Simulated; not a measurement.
# SiTeH3+: an energy map over two coordinates

How does the energy of H₃SiTe, SMILES [SiH2+][TeH], charge +1 change over two coordinates at once? A grid of runs gives the map.

The runs use an electronic-structure code; RKS PBE-D4/def2-SVP.

### 1 Starting geometry

SMILES `[SiH2+][TeH]`, 5 atoms, charge 1, spin multiplicity 1.

Atoms are counted from 1 here; the program's logs count them from 0.

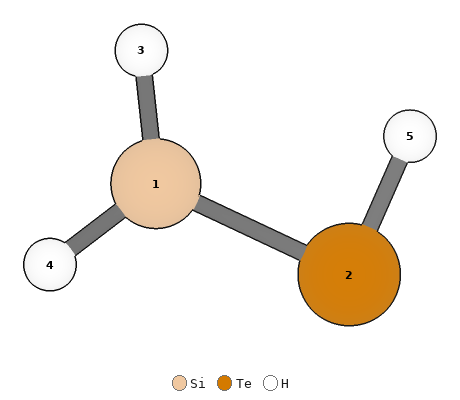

As it starts; silicon light orange, tellurium orange, hydrogen white; atoms are numbered from 1 in the order of the file.

Coordinates:

```
Si   -0.21280   -0.70139    0.04948
Te    1.43078    1.03885   -0.02827
H    -1.67053   -0.39426   -0.03793
H     0.26933   -2.10581    0.18094
H     0.18321    2.16263   -0.16423
```

This geometry comes from a loose relaxation at PBE in a small basis, which is not shown.

### 2 Geometry optimisation

Contents of input.yaml:

```yaml
crystal:
  periodic: [false, false, false]
  atoms:
    - { symbol: Si, position_ang: [-0.212802, -0.701395, 0.049481] }
    - { symbol: Te, position_ang: [1.430777, 1.038852, -0.02827] }
    - { symbol: H, position_ang: [-1.670528, -0.394259, -0.037925] }
    - { symbol: H, position_ang: [0.269334, -2.105814, 0.180941] }
    - { symbol: H, position_ang: [0.183209, 2.162626, -0.164228] }
total_charge: 1
basis:
  gaussian: { orbitals: def2-SVP }
hamiltonian:
  xc: pbe
  dispersion: d4
output:
  forces: true
relax:
  f_tol: 0.003
  max_steps: 120
```

On the command line:

```sh
dft run input.yaml --threads 1 --pin off --max-ram 2560MiB --backend cpu --events-out ev --progress --plain --runs-dir out
```

Standard output, cut to the lines that bear on the results:

```text
Warning: RAYON_NUM_THREADS=1 ignored (pool sized by the plan → 1); use --threads N
[...]
Functional definition: PBE
[...]
690 factors; their error is unknown
[...]
mean field -15204.58990135 eV, -558.7583728334 hartree, gradient 4.4e-5 eV, S^2 0.000000; 0 other end points of the search recorded, 0 dependent functions left out
[...]
reference -15204.58992978 eV, -558.7583738783 hartree; 20, 20 occupied and 39, 39 virtual orbitals, 690 factors
relax step   1: F+E_penalty+E_count = -15204.67822825 eV  Δ(F+E_penalty+E_count) = +0.000e0 eV  max|allowed force component| = 2.776e-2 eV/Å  Δτ_max = 0.0000 Å  (23 SCF iters, accepted)
[...]
relax step   4: F+E_penalty+E_count = -15204.67833236 eV  Δ(F+E_penalty+E_count) = +1.934e-6 eV  max|allowed force component| = 2.341e-3 eV/Å  Δτ_max = 0.0031 Å  (21 SCF iters, rejected (line search))
[...]
relax step   5: F+E_penalty+E_count = -15204.67833829 eV  Δ(F+E_penalty+E_count) = -3.995e-6 eV  max|allowed force component| = 1.399e-4 eV/Å  Δτ_max = 0.0014 Å  (18 SCF iters, accepted)
690 factors; their error is unknown
mean field -15204.59004142 eV, -558.7583779809 hartree, gradient 6.1e-5 eV, S^2 0.000000; 1 other end points of the search recorded, 0 dependent functions left out
[...]
reference -15204.59006986 eV, -558.7583790259 hartree; 20, 20 occupied and 39, 39 virtual orbitals, 690 factors
Total energy: -15204.67836672 eV, -558.7616238759 hartree
Atom 0 at    -0.211568    -0.702772     0.047937 Å, force    -0.000020    -0.000028    -0.000032 eV/Å
Atom 1 at     1.431023     1.040225    -0.025858 Å, force    -0.000030     0.000006     0.000091 eV/Å
Atom 2 at    -1.669767    -0.393400    -0.035902 Å, force     0.000057     0.000140     0.000059 eV/Å
Atom 3 at     0.267903    -2.109496     0.180431 Å, force     0.000044    -0.000026    -0.000039 eV/Å
Atom 4 at     0.182399     2.165454    -0.166609 Å, force    -0.000050    -0.000092    -0.000080 eV/Å
Dipole moment:    -0.593309    -0.477188     0.014409 e Å
```

Wall time 9 s (1 thread of Intel Xeon Platinum 8259CL at 2.50GHz (Skylake/Cascade Lake), shared host); peak memory 0.12 GiB.

Relaxation path:

| step | energy from step 1 (eV) | largest force component (eV/Å) |
| --- | --- | --- |
| 1 | 0.0000 | 0.0278 |
| 2 | 0.0000 | 0.0229 |
| 3 | -0.0001 | 0.0032 |
| 4 | -0.0001 | 0.0023 |
| 5 | -0.0001 | 0.0001 |

Bond lengths before and after, largest changes first:

| bond | before (Å) | after (Å) | change (Å) |
| --- | --- | --- | --- |
| Te2–H5 | 1.685 | 1.687 | +0.002 |
| Si1–H4 | 1.491 | 1.492 | +0.001 |
| Si1–Te2 | 2.395 | 2.396 | +0.001 |
| Si1–H3 | 1.492 | 1.493 | +0.001 |

### 3 Setting up the map

The axes are (1) umbrella angle at Si1 (between each of its bonds and their common axis; 90 is planar): 15 values from 66.0 to 114.0 °; (2) change of the bonds Si1–Te2, Si1–H3, Si1–H4, all alike: 15 values from −0.197 to 0.305 Å.

Nothing else is relaxed (all other coordinates rigid). Energies count from the relaxed molecule at the same level. Points are written as (first, second).

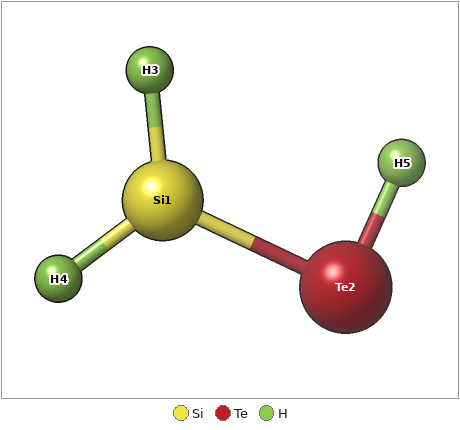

The geometry at (90.0°, 0.126 Å).

Below, 3 of the grid's runs; all are launched alike.

### 4 Point (90.0°, 0.018 Å)

Contents of input.yaml:

```yaml
crystal:
  periodic: [false, false, false]
  atoms:
    - { symbol: Si, position_ang: [-0.211568, -0.702772, 0.047937] }
    - { symbol: Te, position_ang: [1.443362, 1.05332, -0.026389] }
    - { symbol: H, position_ang: [-1.687348, -0.389669, -0.036898] }
    - { symbol: H, position_ang: [0.273686, -2.126465, 0.182044] }
    - { symbol: H, position_ang: [0.194737, 2.178549, -0.167141] }
total_charge: 1
basis:
  gaussian: { orbitals: def2-SVP }
hamiltonian:
  xc: pbe
  dispersion: d4
output:
  forces: true
```

On the command line:

```sh
dft run input.yaml --threads 1 --pin off --max-ram 2560MiB --backend cpu --events-out ev --progress --plain --runs-dir out
```

Standard output, cut to the lines that bear on the results:

```text
Warning: RAYON_NUM_THREADS=1 ignored (pool sized by the plan → 1); use --threads N
[...]
Functional definition: PBE
[...]
690 factors; their error is unknown
[...]
mean field -15204.58253574 eV, -558.7581021524 hartree, gradient 6.0e-5 eV, S^2 0.000000; 0 other end points of the search recorded, 0 dependent functions left out
[...]
reference -15204.58256420 eV, -558.7581031983 hartree; 20, 20 occupied and 39, 39 virtual orbitals, 690 factors
Total energy: -15204.67057304 eV, -558.7613374633 hartree
Atom 0 at    -0.211568    -0.702772     0.047937 Å, force    -0.031367    -0.046499     0.002488 eV/Å
Atom 1 at     1.443362     1.053320    -0.026389 Å, force    -0.163225    -0.176729     0.007695 eV/Å
Atom 2 at    -1.687348    -0.389669    -0.036898 Å, force     0.296566    -0.062525     0.017064 eV/Å
Atom 3 at     0.273686    -2.126465     0.182044 Å, force    -0.099019     0.288484    -0.027263 eV/Å
Atom 4 at     0.194737     2.178549    -0.167141 Å, force    -0.002955    -0.002731     0.000015 eV/Å
Dipole moment:    -0.600779    -0.486228     0.014826 e Å
```

It took 2.3 s on 1 thread of Intel Xeon Platinum 8259CL at 2.50GHz (Skylake/Cascade Lake), shared host; peak memory 0.1 GiB.

That is 0.8 kJ/mol from the zero.

### 5 The run at (90.0°, 0.126 Å)

Contents of input.yaml:

```yaml
crystal:
  periodic: [false, false, false]
  atoms:
    - { symbol: Si, position_ang: [-0.211568, -0.702772, 0.047937] }
    - { symbol: Te, position_ang: [1.517397, 1.13188, -0.029714] }
    - { symbol: H, position_ang: [-1.79283, -0.36729, -0.042962] }
    - { symbol: H, position_ang: [0.308391, -2.228287, 0.191635] }
    - { symbol: H, position_ang: [0.268772, 2.257109, -0.170466] }
total_charge: 1
basis:
  gaussian: { orbitals: def2-SVP }
hamiltonian:
  xc: pbe
  dispersion: d4
output:
  forces: true
```

On the command line:

```sh
dft run input.yaml --threads 1 --pin off --max-ram 2560MiB --backend cpu --events-out ev --progress --plain --runs-dir out
```

Standard output, cut to the lines that bear on the results:

```text
Warning: RAYON_NUM_THREADS=1 ignored (pool sized by the plan → 1); use --threads N
[...]
Functional definition: PBE
[...]
690 factors; their error is unknown
[...]
mean field -15204.26560288 eV, -558.7464550846 hartree, gradient 2.0e-5 eV, S^2 0.000000; 0 other end points of the search recorded, 0 dependent functions left out
[...]
reference -15204.26563150 eV, -558.7464561361 hartree; 20, 20 occupied and 39, 39 virtual orbitals, 690 factors
Total energy: -15204.35202111 eV, -558.7496308959 hartree
Atom 0 at    -0.211568    -0.702772     0.047937 Å, force    -0.146879    -0.227630     0.012381 eV/Å
Atom 1 at     1.517397     1.131880    -0.029714 Å, force    -0.914734    -0.991252     0.042809 eV/Å
Atom 2 at    -1.792830    -0.367290    -0.042962 Å, force     1.623143    -0.345046     0.093401 eV/Å
Atom 3 at     0.308391    -2.228287     0.191635 Å, force    -0.544277     1.579162    -0.149044 eV/Å
Atom 4 at     0.268772     2.257109    -0.170466 Å, force    -0.017253    -0.015233     0.000454 eV/Å
Dipole moment:    -0.647178    -0.541851     0.017424 e Å
```

Wall time 1.7 s (1 thread of Intel Xeon Platinum 8259CL at 2.50GHz (Skylake/Cascade Lake), shared host); peak memory 0.1 GiB.

Energy on the map's scale: 31 kJ/mol.

### 6 Point (103.7°, −0.054 Å)

Contents of input.yaml:

```yaml
crystal:
  periodic: [false, false, false]
  atoms:
    - { symbol: Si, position_ang: [-0.211568, -0.702772, 0.047937] }
    - { symbol: Te, position_ang: [1.370658, 0.908044, -0.574601] }
    - { symbol: H, position_ang: [-1.563319, -0.440369, -0.369998] }
    - { symbol: H, position_ang: [0.251114, -2.04729, -0.167206] }
    - { symbol: H, position_ang: [0.122398, 2.034622, -0.707581] }
total_charge: 1
basis:
  gaussian: { orbitals: def2-SVP }
hamiltonian:
  xc: pbe
  dispersion: d4
output:
  forces: true
```

On the command line:

```sh
dft run input.yaml --threads 1 --pin off --max-ram 2560MiB --backend cpu --events-out ev --progress --plain --runs-dir out
```

Standard output, cut to the lines that bear on the results:

```text
Warning: RAYON_NUM_THREADS=1 ignored (pool sized by the plan → 1); use --threads N
[...]
Functional definition: PBE
[...]
690 factors; their error is unknown
[...]
mean field -15204.23329139 eV, -558.7452676590 hartree, gradient 2.6e-5 eV, S^2 0.000000; 0 other end points of the search recorded, 0 dependent functions left out
[...]
reference -15204.23331945 eV, -558.7452686901 hartree; 20, 20 occupied and 39, 39 virtual orbitals, 690 factors
Total energy: -15204.32322879 eV, -558.7485727975 hartree
Atom 0 at    -0.211568    -0.702772     0.047937 Å, force     0.052366     0.002846    -0.569792 eV/Å
Atom 1 at     1.370658     0.908044    -0.574601 Å, force     0.676572     0.777908     0.005200 eV/Å
Atom 2 at    -1.563319    -0.440369    -0.369998 Å, force    -1.200631     0.319809     0.169171 eV/Å
Atom 3 at     0.251114    -2.047290    -0.167206 Å, force     0.436631    -1.144156     0.377251 eV/Å
Atom 4 at     0.122398     2.034622    -0.707581 Å, force     0.035061     0.043593     0.018170 eV/Å
Dipole moment:    -0.537819    -0.390233     0.197148 e Å
```

Run time: 1.3 s. Hardware: 1 thread of Intel Xeon Platinum 8259CL at 2.50GHz (Skylake/Cascade Lake), shared host; peak memory 0.11 GiB.

Energy on the map's scale: 34 kJ/mol.

### 7 The map

120 points were computed, 105 more follow by symmetry. Energies in kJ/mol, from the relaxed molecule at the same level:

| change of the bonds Si1–Te2, Si1–H3, Si1–H4, all alike (Å) ↓, umbrella angle at Si1 (between each of its bonds and their common axis; 90 is planar) (°) → | 66.0 | 69.4 | 72.9 | 76.3 | 79.7 | 83.1 | 86.6 | 90.0 | 93.4 | 96.9 | 100.3 | 103.7 | 107.1 | 110.6 | 114.0 |
| --- | --- | --- | --- | --- | --- | --- | --- | --- | --- | --- | --- | --- | --- | --- | --- |
| 0.305 | 192 | 179 | 168 | 159 | 152 | 147 | 144 | 143 | 144 | 147 | 152 | 159 | 168 | 179 | 192 |
| 0.269 | 169 | 155 | 144 | 134 | 127 | 122 | 118 | 117 | 118 | 122 | 127 | 134 | 144 | 155 | 169 |
| 0.233 | 147 | 133 | 121 | 111 | 103 | 97 | 94 | 92 | 94 | 97 | 103 | 111 | 121 | 133 | 147 |
| 0.197 | 127 | 112 | 99 | 89 | 80 | 74 | 71 | 70 | 71 | 74 | 80 | 89 | 99 | 112 | 127 |
| 0.161 | 110 | 94 | 80 | 69 | 60 | 54 | 50 | 49 | 50 | 54 | 60 | 69 | 80 | 94 | 110 |
| 0.126 | 96 | 79 | 64 | 53 | 44 | 37 | 33 | 31 | 33 | 37 | 44 | 53 | 64 | 79 | 96 |
| 0.090 | 84 | 67 | 52 | 39 | 30 | 23 | 18 | 17 | 18 | 23 | 30 | 39 | 52 | 67 | 84 |
| 0.054 | 77 | 59 | 43 | 30 | 20 | 12 | 8 | 6 | 8 | 12 | 20 | 30 | 43 | 59 | 77 |
| 0.018 | 75 | 56 | 39 | 25 | 15 | 7 | 2 | 1 | 2 | 7 | 15 | 25 | 39 | 56 | 75 |
| −0.018 | 78 | 58 | 41 | 26 | 15 | 7 | 2 | 1 | 2 | 7 | 15 | 26 | 41 | 58 | 78 |
| −0.054 | 88 | 67 | 49 | 34 | 23 | 14 | 9 | 8 | 9 | 14 | 23 | 34 | 49 | 67 | 88 |
| −0.090 | 106 | 84 | 65 | 50 | 38 | 29 | 24 | 22 | 24 | 29 | 38 | 50 | 65 | 84 | 106 |
| −0.126 | 133 | 110 | 91 | 75 | 62 | 53 | 48 | 46 | 48 | 53 | 62 | 75 | 91 | 110 | 133 |
| −0.161 | 169 | 146 | 125 | 109 | 96 | 87 | 81 | 79 | 81 | 87 | 96 | 109 | 125 | 146 | 169 |
| −0.197 | 219 | 194 | 173 | 156 | 143 | 133 | 127 | 125 | 127 | 133 | 143 | 156 | 173 | 194 | 219 |

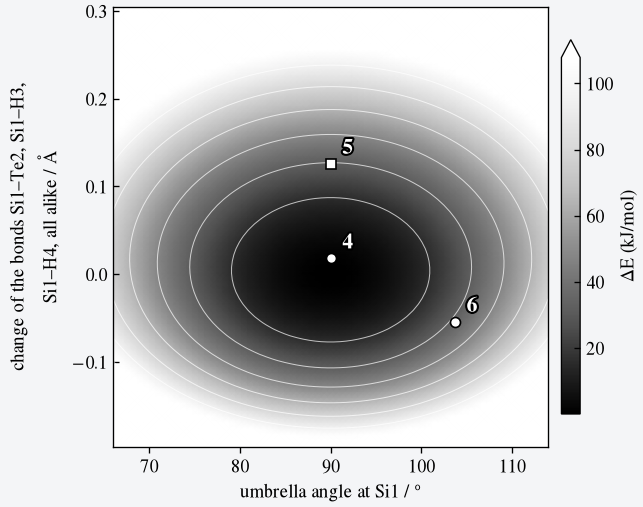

The map; numbers mark the steps of this session that print a point's run. Drawn: a smooth colour map, one colour for all values above the top of the scale.

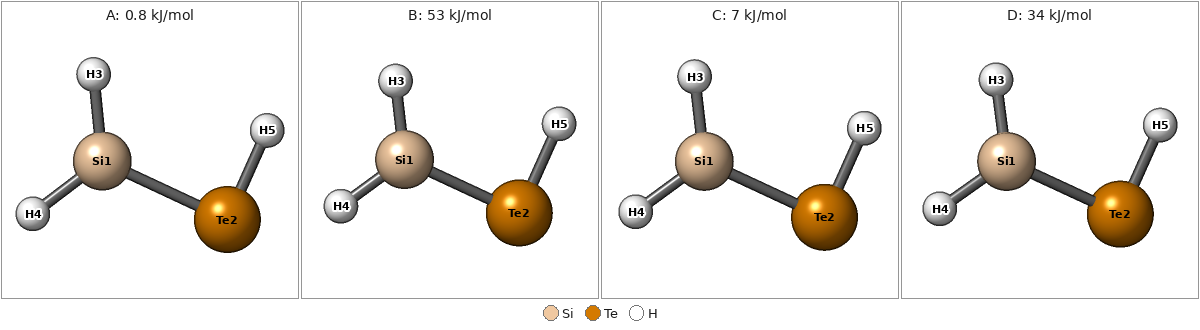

Structures on the grid, at one scale: A at (90.0°, 0.018 Å); B at (96.9°, −0.126 Å); C at (96.9°, −0.018 Å); D at (103.7°, −0.054 Å).

On the same grid, largest force on an atom (eV/Å):

```
change of the bonds Si1–Te2, Si1–H3, Si1–H4, all alike (Å) ↓, umbrella angle at Si1 (between each of its bonds and their common axis; 90 is planar) (°) →  66.0  69.4  72.9  76.3  79.7  83.1  86.6  90.0  93.4  96.9  100.3  103.7  107.1  110.6  114.0
                                                                                                                                                    0.305  3.92  3.49  2.99  2.64  2.67  2.68  2.70  2.70  2.70  2.68   2.67   2.64   2.99   3.49   3.92
                                                                                                                                                    0.269  3.86  3.45  2.96  2.53  2.56  2.57  2.58  2.59  2.58  2.57   2.56   2.53   2.96   3.45   3.86
                                                                                                                                                    0.233  3.77  3.37  2.89  2.39  2.40  2.42  2.43  2.43  2.43  2.42   2.40   2.39   2.89   3.37   3.77
                                                                                                                                                    0.197  3.62  3.24  2.79  2.31  2.20  2.22  2.23  2.23  2.23  2.22   2.20   2.31   2.79   3.24   3.62
                                                                                                                                                    0.161  3.42  3.08  2.66  2.20  1.96  1.97  1.98  1.98  1.98  1.97   1.96   2.20   2.66   3.08   3.42
                                                                                                                                                    0.126  3.17  2.86  2.48  2.06  1.66  1.67  1.68  1.68  1.68  1.67   1.66   2.06   2.48   2.86   3.17
                                                                                                                                                    0.090  2.85  2.58  2.24  1.87  1.45  1.30  1.30  1.30  1.30  1.30   1.45   1.87   2.24   2.58   2.85
                                                                                                                                                    0.054  2.44  2.22  1.95  1.63  1.27  0.87  0.85  0.85  0.85  0.87   1.27   1.63   1.95   2.22   2.44
                                                                                                                                                    0.018  1.94  1.79  1.59  1.33  1.04  0.72  0.36  0.31  0.36  0.72   1.04   1.33   1.59   1.79   1.94
                                                                                                                                                   −0.018  1.33  1.27  1.15  0.98  0.78  0.54  0.36  0.33  0.36  0.54   0.78   0.98   1.15   1.27   1.33
                                                                                                                                                   −0.054  1.63  1.50  1.38  1.28  1.20  1.14  1.10  1.08  1.10  1.14   1.20   1.28   1.38   1.50   1.63
                                                                                                                                                   −0.090  2.42  2.30  2.20  2.12  2.05  2.00  1.97  1.96  1.97  2.00   2.05   2.12   2.20   2.30   2.42
                                                                                                                                                   −0.126  3.38  3.28  3.19  3.12  3.06  3.02  3.00  2.99  3.00  3.02   3.06   3.12   3.19   3.28   3.38
                                                                                                                                                   −0.161  4.50  4.41  4.33  4.26  4.21  4.17  4.15  4.14  4.15  4.17   4.21   4.26   4.33   4.41   4.50
                                                                                                                                                   −0.197  5.85  5.76  5.68  5.62  5.58  5.54  5.52  5.52  5.52  5.54   5.58   5.62   5.68   5.76   5.85
```

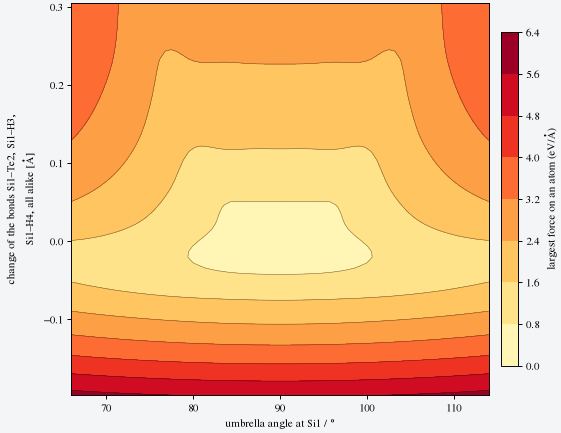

The largest force on an atom over the grid. The picture shows filled contours. Between grid points the surface is interpolated.

### 8 Outcome

| quantity | value |
| --- | --- |
| lowest point | (90.0°, 0.018 Å), 0.8 kJ/mol |
| highest computed point | (66.0°, −0.197 Å), 218 kJ/mol above the lowest |
| largest force on an atom (eV/Å) | 0.31 at (90.0°, 0.018 Å) to 5.85 at (66.0°, −0.197 Å); 0.31 at the lowest point |
| time for the whole task | 7.3 min on 1 thread, shared host |

**Reading.** The lowest computed point is at (90.0°, 0.018 Å), 0.8 kJ/mol from the relaxed molecule at the same level. The grid is coarse, so the true minimum lies between grid points and may sit elsewhere than the lowest one. No other kind of well shows on this grid. The highest computed point, (66.0°, −0.197 Å), lies 218 kJ/mol above the lowest. Round the minimum the two coordinates are nearly uncoupled.
